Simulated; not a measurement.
Molecular dynamics, with input and output: AlNH$_{2}$Cl$_{2}$ (part 1 of 4)

The run: molecular dynamics of AlNH$_{2}$Cl$_{2}$. Method and program: RKS PBE-D4/def2-SVP.

It belongs to a series of runs on one base structure; here: dynamics from the start. Figures and captions count atoms from 1; the log counts them from 0 in places.

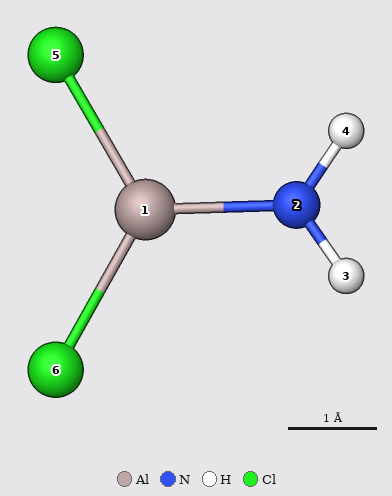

The starting structure (ball-and-stick view, seen at a tilt; atoms are numbered from 1 in the order of the input). Sticks mark near contacts.

The input
```yaml
crystal:
  periodic: [false, false, false]
  atoms:
    - { symbol: Al, position_ang: [0.0, 0.0, 0.038173] }
    - { symbol: "N", position_ang: [0.0, 0.0, 1.803473] }
    - { symbol: H, position_ang: [-0.840203, -0.045707, 2.383253] }
    - { symbol: H, position_ang: [0.840203, 0.045707, 2.383253] }
    - { symbol: Cl, position_ang: [1.822934, 0.100595, -1.009077] }
    - { symbol: Cl, position_ang: [-1.822934, -0.100595, -1.009077] }
basis:
  gaussian: { orbitals: def2-SVP }
hamiltonian:
  xc: pbe
  dispersion: d4
md:
  timestep: 0.5
  n_steps: 300
  ensemble: nvt_nose_hoover
  temperature: 1000.0
  initial_velocities: maxwell_boltzmann
  seed: 184470
```

Machine: 1 thread of AMD EPYC (Zen 3), 24 GiB of memory available, shared host.

Run as:
```bash
dft run input.yaml --threads 1 --pin off --max-ram 2048MiB --backend cpu --events-out ev --progress --plain --runs-dir out
```

The program's output
```
Engine: dft, x86_64-unknown-linux-gnu
Functional definition: PBE
  parameter kappa = 0.804
  parameter beta = 0.06672455060314922
  exchange = pbe_x(kappa = kappa, mu = beta*pi^2/3)
  correlation = pbe_c(beta = beta)
871 factors; their error is unknown
mean field evaluation 1: about -33133.8881 eV, gradient 6.5e1 eV
mean field evaluation 2: about -33085.8169 eV, gradient 1.3e2 eV
mean field evaluation 4: about -33142.4973 eV, gradient 1.1e1 eV
mean field evaluation 8: about -33142.8004 eV, gradient 1.1e-1 eV
mean field evaluation 16: about -33142.7474 eV, gradient 3.1e-5 eV
mean field -33142.74740183 eV, -1217.9735020563 hartree, gradient 2.8e-5 eV, S^2 0.000000; 0 other end points of the search recorded, 0 dependent functions left out
the calculation of the forces begins
reference -33142.74743653 eV, -1217.9735033314 hartree; 28, 28 occupied and 50, 50 virtual orbitals, 871 factors
md step     0: t =     0.00 fs  T =  1000.0 K  F+E_penalty+E_count = -33142.89203175 eV  E_kin = 0.517040 eV  conserved = -33142.37499175 eV  (27 SCF iters)
these checks for a lower state are left out or cut short: starts, cluster_reference, orbital_swaps, neighbouring_geometries, increment
871 factors; their error is unknown
mean field -33142.74293298 eV, -1217.9733378292 hartree, gradient 1.3e-5 eV, S^2 0.000000; 0 other end points of the search recorded, 0 dependent functions left out
the calculation of the forces begins
reference -33142.74296771 eV, -1217.9733391051 hartree; 28, 28 occupied and 50, 50 virtual orbitals, 871 factors
md step     1: t =     0.50 fs  T =   991.7 K  F+E_penalty+E_count = -33142.88768352 eV  E_kin = 0.512768 eV  conserved = -33142.37491539 eV  (27 SCF iters, 3 dispersion substeps)
[... from here on the SCF iterations and repeated set-up lines of each step are left out, up to the last step ...]
md step     2: t =     1.00 fs  T =   970.0 K  F+E_penalty+E_count = -33142.87622096 eV  E_kin = 0.501506 eV  conserved = -33142.37471510 eV  (27 SCF iters, 3 dispersion substeps)
md step     3: t =     1.50 fs  T =   940.7 K  F+E_penalty+E_count = -33142.86084202 eV  E_kin = 0.486369 eV  conserved = -33142.37447456 eV  (27 SCF iters, 3 dispersion substeps)
md step     4: t =     2.00 fs  T =   911.2 K  F+E_penalty+E_count = -33142.84541710 eV  E_kin = 0.471148 eV  conserved = -33142.37427255 eV  (27 SCF iters, 3 dispersion substeps)
md step     5: t =     2.50 fs  T =   887.9 K  F+E_penalty+E_count = -33142.83321889 eV  E_kin = 0.459062 eV  conserved = -33142.37416546 eV  (27 SCF iters, 3 dispersion substeps)
md step     6: t =     3.00 fs  T =   873.9 K  F+E_penalty+E_count = -33142.82599678 eV  E_kin = 0.451831 eV  conserved = -33142.37418093 eV  (27 SCF iters, 3 dispersion substeps)
md step     7: t =     3.50 fs  T =   868.9 K  F+E_penalty+E_count = -33142.82352327 eV  E_kin = 0.449233 eV  conserved = -33142.37431478 eV  (27 SCF iters, 3 dispersion substeps)
md step     8: t =     4.00 fs  T =   868.8 K  F+E_penalty+E_count = -33142.82367274 eV  E_kin = 0.449182 eV  conserved = -33142.37452783 eV  (27 SCF iters, 3 dispersion substeps)
md step     9: t =     4.50 fs  T =   867.2 K  F+E_penalty+E_count = -33142.82307236 eV  E_kin = 0.448378 eV  conserved = -33142.37474655 eV  (27 SCF iters, 3 dispersion substeps)
md step    10: t =     5.00 fs  T =   857.7 K  F+E_penalty+E_count = -33142.81828900 eV  E_kin = 0.443483 eV  conserved = -33142.37487664 eV  (27 SCF iters, 3 dispersion substeps)
md step    11: t =     5.50 fs  T =   836.6 K  F+E_penalty+E_count = -33142.80730281 eV  E_kin = 0.432555 eV  conserved = -33142.37483955 eV  (27 SCF iters, 3 dispersion substeps)
md step    12: t =     6.00 fs  T =   804.9 K  F+E_penalty+E_count = -33142.79068357 eV  E_kin = 0.416174 eV  conserved = -33142.37462552 eV  (27 SCF iters, 3 dispersion substeps)
md step    13: t =     6.50 fs  T =   768.8 K  F+E_penalty+E_count = -33142.77168061 eV  E_kin = 0.397496 eV  conserved = -33142.37432743 eV  (26 SCF iters, 3 dispersion substeps)
md step    14: t =     7.00 fs  T =   736.6 K  F+E_penalty+E_count = -33142.75477803 eV  E_kin = 0.380845 eV  conserved = -33142.37410598 eV  (27 SCF iters, 3 dispersion substeps)
md step    15: t =     7.50 fs  T =   714.5 K  F+E_penalty+E_count = -33142.74328155 eV  E_kin = 0.369402 eV  conserved = -33142.37408667 eV  (27 SCF iters, 3 dispersion substeps)
md step    16: t =     8.00 fs  T =   702.9 K  F+E_penalty+E_count = -33142.73745781 eV  E_kin = 0.363435 eV  conserved = -33142.37426875 eV  (27 SCF iters, 3 dispersion substeps)
md step    17: t =     8.50 fs  T =   696.8 K  F+E_penalty+E_count = -33142.73453448 eV  E_kin = 0.360290 eV  conserved = -33142.37453332 eV  (27 SCF iters, 3 dispersion substeps)
md step    18: t =     9.00 fs  T =   688.6 K  F+E_penalty+E_count = -33142.73045611 eV  E_kin = 0.356058 eV  conserved = -33142.37473619 eV  (26 SCF iters, 3 dispersion substeps)
md step    19: t =     9.50 fs  T =   672.4 K  F+E_penalty+E_count = -33142.72206520 eV  E_kin = 0.347663 eV  conserved = -33142.37479357 eV  (27 SCF iters, 3 dispersion substeps)
md step    20: t =    10.00 fs  T =   646.3 K  F+E_penalty+E_count = -33142.70842472 eV  E_kin = 0.334168 eV  conserved = -33142.37470424 eV  (27 SCF iters, 3 dispersion substeps)
md step    21: t =    10.50 fs  T =   612.9 K  F+E_penalty+E_count = -33142.69089606 eV  E_kin = 0.316882 eV  conserved = -33142.37452196 eV  (27 SCF iters, 3 dispersion substeps)
md step    22: t =    11.00 fs  T =   577.5 K  F+E_penalty+E_count = -33142.67233428 eV  E_kin = 0.298586 eV  conserved = -33142.37431917 eV  (27 SCF iters, 3 dispersion substeps)
md step    23: t =    11.50 fs  T =   546.2 K  F+E_penalty+E_count = -33142.65595009 eV  E_kin = 0.282425 eV  conserved = -33142.37416201 eV  (27 SCF iters, 3 dispersion substeps)
md step    24: t =    12.00 fs  T =   523.9 K  F+E_penalty+E_count = -33142.64424672 eV  E_kin = 0.270855 eV  conserved = -33142.37409747 eV  (27 SCF iters, 3 dispersion substeps)
md step    25: t =    12.50 fs  T =   512.3 K  F+E_penalty+E_count = -33142.63825938 eV  E_kin = 0.264892 eV  conserved = -33142.37414652 eV  (27 SCF iters, 3 dispersion substeps)
md step    26: t =    13.00 fs  T =   510.2 K  F+E_penalty+E_count = -33142.63722508 eV  E_kin = 0.263784 eV  conserved = -33142.37429858 eV  (27 SCF iters, 3 dispersion substeps)
md step    27: t =    13.50 fs  T =   512.9 K  F+E_penalty+E_count = -33142.63877346 eV  E_kin = 0.265208 eV  conserved = -33142.37450751 eV  (28 SCF iters, 3 dispersion substeps)
md step    28: t =    14.00 fs  T =   514.5 K  F+E_penalty+E_count = -33142.63968586 eV  E_kin = 0.266025 eV  conserved = -33142.37469543 eV  (28 SCF iters, 3 dispersion substeps)
md step    29: t =    14.50 fs  T =   509.6 K  F+E_penalty+E_count = -33142.63713477 eV  E_kin = 0.263494 eV  conserved = -33142.37477356 eV  (28 SCF iters, 3 dispersion substeps)
md step    30: t =    15.00 fs  T =   496.3 K  F+E_penalty+E_count = -33142.63004616 eV  E_kin = 0.256597 eV  conserved = -33142.37468530 eV  (28 SCF iters, 3 dispersion substeps)
md step    31: t =    15.50 fs  T =   477.3 K  F+E_penalty+E_count = -33142.61991445 eV  E_kin = 0.246801 eV  conserved = -33142.37445482 eV  (28 SCF iters, 3 dispersion substeps)
md step    32: t =    16.00 fs  T =   459.6 K  F+E_penalty+E_count = -33142.61036660 eV  E_kin = 0.237618 eV  conserved = -33142.37419843 eV  (28 SCF iters, 3 dispersion substeps)
md step    33: t =    16.50 fs  T =   450.4 K  F+E_penalty+E_count = -33142.60536563 eV  E_kin = 0.232864 eV  conserved = -33142.37406383 eV  (28 SCF iters, 3 dispersion substeps)
md step    34: t =    17.00 fs  T =   453.6 K  F+E_penalty+E_count = -33142.60698898 eV  E_kin = 0.234540 eV  conserved = -33142.37412824 eV  (27 SCF iters, 3 dispersion substeps)
md step    35: t =    17.50 fs  T =   467.5 K  F+E_penalty+E_count = -33142.61426792 eV  E_kin = 0.241728 eV  conserved = -33142.37434557 eV  (27 SCF iters, 3 dispersion substeps)
md step    36: t =    18.00 fs  T =   485.9 K  F+E_penalty+E_count = -33142.62385296 eV  E_kin = 0.251204 eV  conserved = -33142.37459190 eV  (27 SCF iters, 3 dispersion substeps)
md step    37: t =    18.50 fs  T =   501.3 K  F+E_penalty+E_count = -33142.63186992 eV  E_kin = 0.259207 eV  conserved = -33142.37475521 eV  (27 SCF iters, 3 dispersion substeps)
md step    38: t =    19.00 fs  T =   508.9 K  F+E_penalty+E_count = -33142.63565746 eV  E_kin = 0.263120 eV  conserved = -33142.37478888 eV  (27 SCF iters, 3 dispersion substeps)
md step    39: t =    19.50 fs  T =   507.2 K  F+E_penalty+E_count = -33142.63455244 eV  E_kin = 0.262263 eV  conserved = -33142.37470778 eV  (27 SCF iters, 3 dispersion substeps)
md step    40: t =    20.00 fs  T =   498.5 K  F+E_penalty+E_count = -33142.62971865 eV  E_kin = 0.257749 eV  conserved = -33142.37455934 eV  (27 SCF iters, 3 dispersion substeps)
md step    41: t =    20.50 fs  T =   487.0 K  F+E_penalty+E_count = -33142.62342873 eV  E_kin = 0.251795 eV  conserved = -33142.37439889 eV  (28 SCF iters, 3 dispersion substeps)
md step    42: t =    21.00 fs  T =   477.4 K  F+E_penalty+E_count = -33142.61818324 eV  E_kin = 0.246849 eV  conserved = -33142.37427661 eV  (28 SCF iters, 3 dispersion substeps)
md step    43: t =    21.50 fs  T =   473.4 K  F+E_penalty+E_count = -33142.61589636 eV  E_kin = 0.244790 eV  conserved = -33142.37423005 eV  (28 SCF iters, 3 dispersion substeps)
md step    44: t =    22.00 fs  T =   476.4 K  F+E_penalty+E_count = -33142.61728744 eV  E_kin = 0.246323 eV  conserved = -33142.37427702 eV  (28 SCF iters, 3 dispersion substeps)
md step    45: t =    22.50 fs  T =   484.9 K  F+E_penalty+E_count = -33142.62159818 eV  E_kin = 0.250698 eV  conserved = -33142.37440903 eV  (28 SCF iters, 3 dispersion substeps)
md step    46: t =    23.00 fs  T =   494.9 K  F+E_penalty+E_count = -33142.62674376 eV  E_kin = 0.255874 eV  conserved = -33142.37458625 eV  (28 SCF iters, 3 dispersion substeps)
md step    47: t =    23.50 fs  T =   501.2 K  F+E_penalty+E_count = -33142.62995990 eV  E_kin = 0.259153 eV  conserved = -33142.37474171 eV  (28 SCF iters, 3 dispersion substeps)
md step    48: t =    24.00 fs  T =   499.4 K  F+E_penalty+E_count = -33142.62886159 eV  E_kin = 0.258221 eV  conserved = -33142.37480087 eV  (28 SCF iters, 3 dispersion substeps)
md step    49: t =    24.50 fs  T =   487.9 K  F+E_penalty+E_count = -33142.62258384 eV  E_kin = 0.252254 eV  conserved = -33142.37471917 eV  (28 SCF iters, 3 dispersion substeps)
md step    50: t =    25.00 fs  T =   469.1 K  F+E_penalty+E_count = -33142.61242750 eV  E_kin = 0.242526 eV  conserved = -33142.37452031 eV  (27 SCF iters, 3 dispersion substeps)
md step    51: t =    25.50 fs  T =   448.7 K  F+E_penalty+E_count = -33142.60146227 eV  E_kin = 0.232008 eV  conserved = -33142.37429900 eV  (27 SCF iters, 3 dispersion substeps)
md step    52: t =    26.00 fs  T =   433.2 K  F+E_penalty+E_count = -33142.59308059 eV  E_kin = 0.223981 eV  conserved = -33142.37416794 eV  (27 SCF iters, 3 dispersion substeps)
md step    53: t =    26.50 fs  T =   426.3 K  F+E_penalty+E_count = -33142.58930091 eV  E_kin = 0.220411 eV  conserved = -33142.37418234 eV  (27 SCF iters, 3 dispersion substeps)
md step    54: t =    27.00 fs  T =   427.7 K  F+E_penalty+E_count = -33142.58992148 eV  E_kin = 0.221135 eV  conserved = -33142.37430961 eV  (27 SCF iters, 3 dispersion substeps)
md step    55: t =    27.50 fs  T =   433.7 K  F+E_penalty+E_count = -33142.59297213 eV  E_kin = 0.224265 eV  conserved = -33142.37446884 eV  (27 SCF iters, 3 dispersion substeps)
md step    56: t =    28.00 fs  T =   439.7 K  F+E_penalty+E_count = -33142.59592435 eV  E_kin = 0.227344 eV  conserved = -33142.37458972 eV  (27 SCF iters, 3 dispersion substeps)
md step    57: t =    28.50 fs  T =   441.8 K  F+E_penalty+E_count = -33142.59680171 eV  E_kin = 0.228431 eV  conserved = -33142.37463860 eV  (27 SCF iters, 3 dispersion substeps)
md step    58: t =    29.00 fs  T =   438.4 K  F+E_penalty+E_count = -33142.59476020 eV  E_kin = 0.226680 eV  conserved = -33142.37461194 eV  (27 SCF iters, 3 dispersion substeps)
md step    59: t =    29.50 fs  T =   430.2 K  F+E_penalty+E_count = -33142.59018222 eV  E_kin = 0.222456 eV  conserved = -33142.37452503 eV  (27 SCF iters, 3 dispersion substeps)
md step    60: t =    30.00 fs  T =   419.9 K  F+E_penalty+E_count = -33142.58444002 eV  E_kin = 0.217099 eV  conserved = -33142.37440730 eV  (27 SCF iters, 3 dispersion substeps)
md step    61: t =    30.50 fs  T =   410.9 K  F+E_penalty+E_count = -33142.57941640 eV  E_kin = 0.212453 eV  conserved = -33142.37429821 eV  (27 SCF iters, 3 dispersion substeps)
md step    62: t =    31.00 fs  T =   406.6 K  F+E_penalty+E_count = -33142.57686728 eV  E_kin = 0.210236 eV  conserved = -33142.37423778 eV  (27 SCF iters, 3 dispersion substeps)
md step    63: t =    31.50 fs  T =   408.9 K  F+E_penalty+E_count = -33142.57778381 eV  E_kin = 0.211414 eV  conserved = -33142.37425317 eV  (27 SCF iters, 3 dispersion substeps)
md step    64: t =    32.00 fs  T =   417.3 K  F+E_penalty+E_count = -33142.58196229 eV  E_kin = 0.215785 eV  conserved = -33142.37434758 eV  (27 SCF iters, 3 dispersion substeps)
md step    65: t =    32.50 fs  T =   429.3 K  F+E_penalty+E_count = -33142.58796238 eV  E_kin = 0.221940 eV  conserved = -33142.37449396 eV  (27 SCF iters, 3 dispersion substeps)
md step    66: t =    33.00 fs  T =   440.4 K  F+E_penalty+E_count = -33142.59354063 eV  E_kin = 0.227690 eV  conserved = -33142.37463913 eV  (27 SCF iters, 3 dispersion substeps)
md step    67: t =    33.50 fs  T =   446.5 K  F+E_penalty+E_count = -33142.59648242 eV  E_kin = 0.230879 eV  conserved = -33142.37472146 eV  (27 SCF iters, 3 dispersion substeps)
md step    68: t =    34.00 fs  T =   445.4 K  F+E_penalty+E_count = -33142.59554604 eV  E_kin = 0.230302 eV  conserved = -33142.37470045 eV  (27 SCF iters, 3 dispersion substeps)
md step    69: t =    34.50 fs  T =   437.6 K  F+E_penalty+E_count = -33142.59106507 eV  E_kin = 0.226279 eV  conserved = -33142.37458396 eV  (27 SCF iters, 3 dispersion substeps)
md step    70: t =    35.00 fs  T =   426.5 K  F+E_penalty+E_count = -33142.58481315 eV  E_kin = 0.220523 eV  conserved = -33142.37442987 eV  (27 SCF iters, 3 dispersion substeps)
md step    71: t =    35.50 fs  T =   416.4 K  F+E_penalty+E_count = -33142.57912451 eV  E_kin = 0.215292 eV  conserved = -33142.37431232 eV  (27 SCF iters, 3 dispersion substeps)
md step    72: t =    36.00 fs  T =   410.6 K  F+E_penalty+E_count = -33142.57577320 eV  E_kin = 0.212316 eV  conserved = -33142.37427740 eV  (27 SCF iters, 3 dispersion substeps)
md step    73: t =    36.50 fs  T =   410.2 K  F+E_penalty+E_count = -33142.57526551 eV  E_kin = 0.212106 eV  conserved = -33142.37432440 eV  (27 SCF iters, 3 dispersion substeps)
md step    74: t =    37.00 fs  T =   413.8 K  F+E_penalty+E_count = -33142.57682951 eV  E_kin = 0.213926 eV  conserved = -33142.37442137 eV  (27 SCF iters, 3 dispersion substeps)
md step    75: t =    37.50 fs  T =   418.3 K  F+E_penalty+E_count = -33142.57890300 eV  E_kin = 0.216257 eV  conserved = -33142.37452683 eV  (27 SCF iters, 3 dispersion substeps)
md step    76: t =    38.00 fs  T =   420.6 K  F+E_penalty+E_count = -33142.57980064 eV  E_kin = 0.217454 eV  conserved = -33142.37460002 eV  (27 SCF iters, 3 dispersion substeps)
md step    77: t =    38.50 fs  T =   418.5 K  F+E_penalty+E_count = -33142.57837117 eV  E_kin = 0.216396 eV  conserved = -33142.37460915 eV  (27 SCF iters, 3 dispersion substeps)
md step    78: t =    39.00 fs  T =   411.9 K  F+E_penalty+E_count = -33142.57449506 eV  E_kin = 0.212968 eV  conserved = -33142.37454443 eV  (27 SCF iters, 3 dispersion substeps)
md step    79: t =    39.50 fs  T =   402.7 K  F+E_penalty+E_count = -33142.56922588 eV  E_kin = 0.208199 eV  conserved = -33142.37442661 eV  (27 SCF iters, 3 dispersion substeps)
md step    80: t =    40.00 fs  T =   394.4 K  F+E_penalty+E_count = -33142.56445611 eV  E_kin = 0.203937 eV  conserved = -33142.37430099 eV  (27 SCF iters, 3 dispersion substeps)
md step    81: t =    40.50 fs  T =   391.0 K  F+E_penalty+E_count = -33142.56220397 eV  E_kin = 0.202149 eV  conserved = -33142.37421915 eV  (27 SCF iters, 3 dispersion substeps)
md step    82: t =    41.00 fs  T =   394.8 K  F+E_penalty+E_count = -33142.56380149 eV  E_kin = 0.204137 eV  conserved = -33142.37421872 eV  (27 SCF iters, 3 dispersion substeps)
md step    83: t =    41.50 fs  T =   406.1 K  F+E_penalty+E_count = -33142.56930178 eV  E_kin = 0.209952 eV  conserved = -33142.37430848 eV  (27 SCF iters, 3 dispersion substeps)
md step    84: t =    42.00 fs  T =   422.1 K  F+E_penalty+E_count = -33142.57734202 eV  E_kin = 0.218264 eV  conserved = -33142.37446215 eV  (27 SCF iters, 3 dispersion substeps)
```

Run time: the PBE-D4/def2-SVP dynamics run behind this (6 atoms in its input) needed 7.2 min (wall time) on one thread of AMD EPYC 7B13 (Zen 3). The machine was shared, so the time is rough. The program was a development build.
